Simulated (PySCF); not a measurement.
## NMR shielding calculation, with input and output: C$_{3}$H$_{9}$O$_{2}$PSi

System: C$_{3}$H$_{9}$O$_{2}$PSi, SMILES P[SiH]1OCCCO1.
Method: GIAO PBE0/pcSseg-1 NMR shielding, non-relativistic, gas phase (PySCF 2.14.0).

The geometry comes from this level: GFN2-xTB. Figures and captions count atoms from 1; the log counts them from 0 in places.

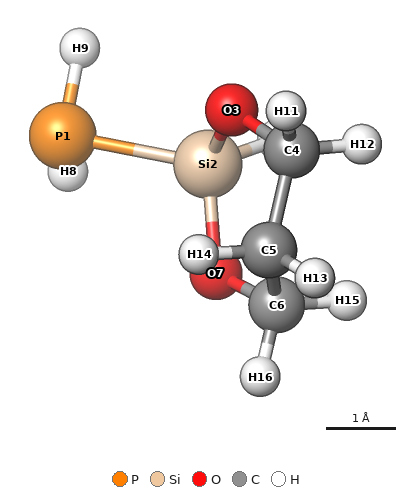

Figure 1. The input geometry (ball-and-stick view, seen at a tilt; atoms are numbered from 1 in the order of the input). Bond lengths as drawn: C–C 1.52 Å, C–H 1.09 to 1.10 Å, C–O 1.40 Å, H–P 1.38 Å, H–Si 1.47 Å, O–Si 1.63 Å and P–Si 2.22 Å.

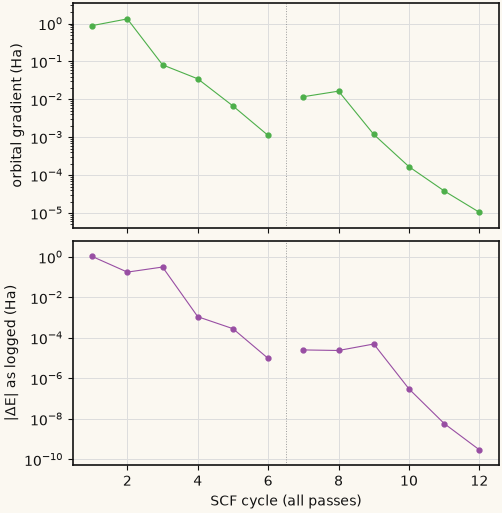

Figure 2. Convergence of the self-consistent field: orbital gradient and size of the energy change against the SCF cycle. The dotted line marks the change from a coarse to the final integration grid. The first 6 cycles use a coarse grid, the final grid takes over at cycle 7, and the field converges after 12 cycles in all.

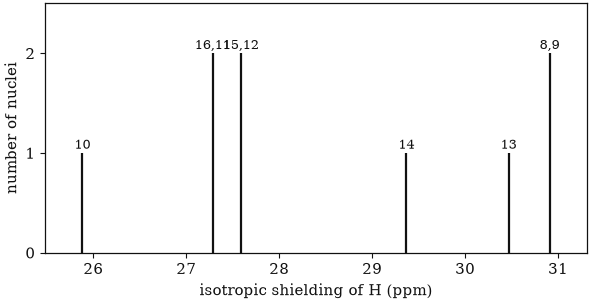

Figure 3. Isotropic shieldings of the hydrogen nuclei in this fixed geometry, labelled by atom number; shielding grows to the right, so chemical shift grows to the left. The least shielded is H10 (25.9 ppm), the most shielded H9 (30.9 ppm).

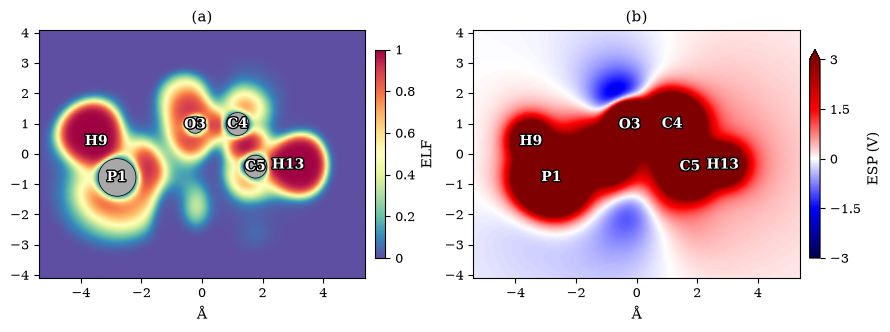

Figure 4. (a) ELF; (b) electrostatic potential on the plane of atoms O3, C4 and C5. Grey discs, where drawn, cover atomic cores. Atoms in the plane: P, O, C and H. C–C (1.52 Å): the ELF peaks at about 0.95 between the atoms, which marks a shared electron pair. P–H (1.38 Å): the ELF climbs to about 1 towards the hydrogen.

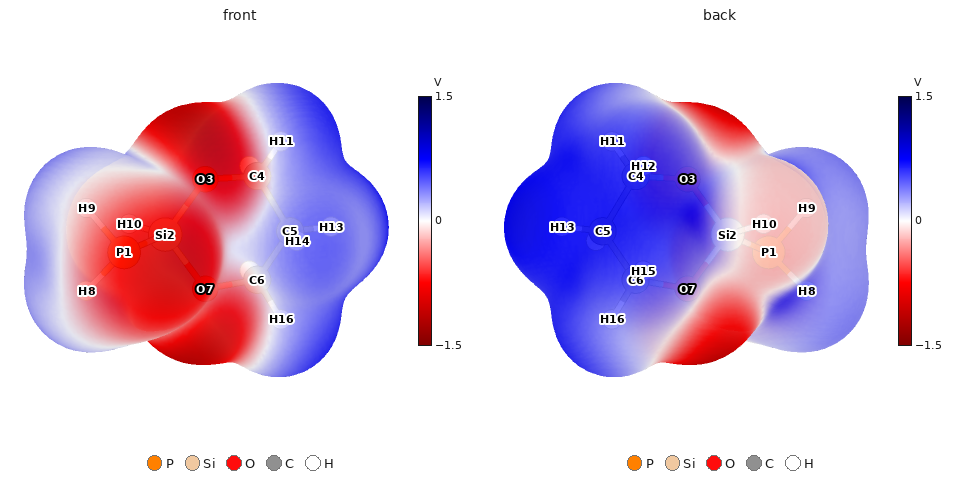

Figure 5. The electrostatic potential painted on the density surface at 0.001 e/bohr³, seen at a tilt and from behind; the colour scale runs from red (negative) to blue (positive).

The input and output of the run follow.

**Input file**
```
{"job": {"kind": "nmr", "xc": "PBE0", "basis": "pcSseg-1"}, "charge": 0, "multiplicity": 1}
P      3.001529     0.678367    -0.225919
Si     1.168534    -0.551414    -0.037160
O      0.395592    -0.043131     1.304988
C     -1.006618    -0.016004     1.313292
C     -1.567635     0.617885     0.046853
C     -1.153442    -0.178487    -1.184124
O      0.240285    -0.218973    -1.335151
H      3.549753    -0.121350    -1.208475
H      3.663688     0.012557     0.785595
H      1.307352    -2.014276     0.050326
H     -1.305592     0.557267     2.196039
H     -1.386457    -1.040416     1.414449
H     -2.654575     0.662992     0.108720
H     -1.166467     1.629060    -0.040521
H     -1.537924    -1.203403    -1.107761
H     -1.555622     0.279764    -2.092560
```

The first line tells a small driver script what to run in PySCF; the rest is the geometry in Å.

Launch command:
```bash
OMP_NUM_THREADS=1 python <driver script> task.json out
```

**Output**
```
coarse grid: 14264 points
cycle   1  E = -900.2838106017  dE =  1.048e+00  |g| = 8.821e-01  |ddm| = 3.579e+00
cycle   2  E = -900.1072009548  dE =  1.766e-01  |g| = 1.325e+00  |ddm| = 1.977e+00
cycle   3  E = -900.4217075366  dE = -3.145e-01  |g| = 8.127e-02  |ddm| = 1.356e+00
cycle   4  E = -900.4228158918  dE = -1.108e-03  |g| = 3.479e-02  |ddm| = 9.159e-02
cycle   5  E = -900.4230994782  dE = -2.836e-04  |g| = 6.683e-03  |ddm| = 3.626e-02
cycle   6  E = -900.4231091033  dE = -9.625e-06  |g| = 1.114e-03  |ddm| = 6.431e-03
final grid: 128240 points
cycle   7  E = -900.4859813476  dE = -2.534e-05  |g| = 1.173e-02  |ddm| = 2.567e-02
cycle   8  E = -900.4859575705  dE =  2.378e-05  |g| = 1.645e-02  |ddm| = 1.825e-02
cycle   9  E = -900.4860072739  dE = -4.970e-05  |g| = 1.186e-03  |ddm| = 1.116e-02
cycle  10  E = -900.4860075751  dE = -3.012e-07  |g| = 1.670e-04  |ddm| = 1.313e-03
cycle  11  E = -900.4860075810  dE = -5.865e-09  |g| = 3.830e-05  |ddm| = 1.980e-04
cycle  12  E = -900.4860075813  dE = -2.940e-10  |g| = 1.045e-05  |ddm| = 5.036e-05
converged SCF energy = -900.4860075813

GIAO shielding tensors (ppm)
atom      isotropic    diamagn.    paramagn.     s11        s22        s33       span
  0 P      613.290     967.969    -354.679    563.631    628.170    648.069     84.438
  1 Si     354.609     881.686    -527.077    309.081    353.633    401.113     92.032
  2 O      280.148     398.441    -118.293    228.040    280.570    331.833    103.793
  3 C      119.338     242.570    -123.232     97.918    109.031    151.064     53.146
  4 C      150.948     251.913    -100.965    140.210    151.413    161.221     21.011
  5 C      119.364     242.503    -123.139     97.938    109.036    151.117     53.179
  6 O      280.367     398.440    -118.073    228.121    281.082    331.900    103.779
  7 H       30.905      29.866       1.039     25.751     27.845     39.120     13.369
  8 H       30.910      29.880       1.031     25.753     27.859     39.119     13.366
  9 H       25.883      30.172      -4.290     22.440     23.676     31.531      9.091
 10 H       27.285      28.561      -1.276     22.298     26.508     33.049     10.752
 11 H       27.588      29.918      -2.330     23.167     26.522     33.073      9.906
 12 H       30.467      29.781       0.687     26.602     27.497     37.303     10.701
 13 H       29.368      31.391      -2.023     27.055     27.099     33.950      6.895
 14 H       27.585      29.890      -2.305     23.156     26.522     33.075      9.919
 15 H       27.285      28.534      -1.249     22.297     26.508     33.050     10.753
```

**Key numbers**

- outcome: converged
- total energy: −900.486008 hartree
- HOMO: −7.40 eV
- LUMO: 0.72 eV
- dipole moment: 2.23 D
- isotropic shielding, P: 613.3 ppm
- isotropic shielding, Si: 354.6 ppm
- isotropic shielding, O: 280.1 to 280.4 ppm
- isotropic shielding, C: 119.3 to 150.9 ppm
- isotropic shielding, H: 25.9 to 30.9 ppm
- hardware: 1 CPU thread, shared host
- wall time: 28 s
- peak memory: 0.82 GiB

Hardware: one thread of Arm Neoverse V2. The machine was shared with other jobs.
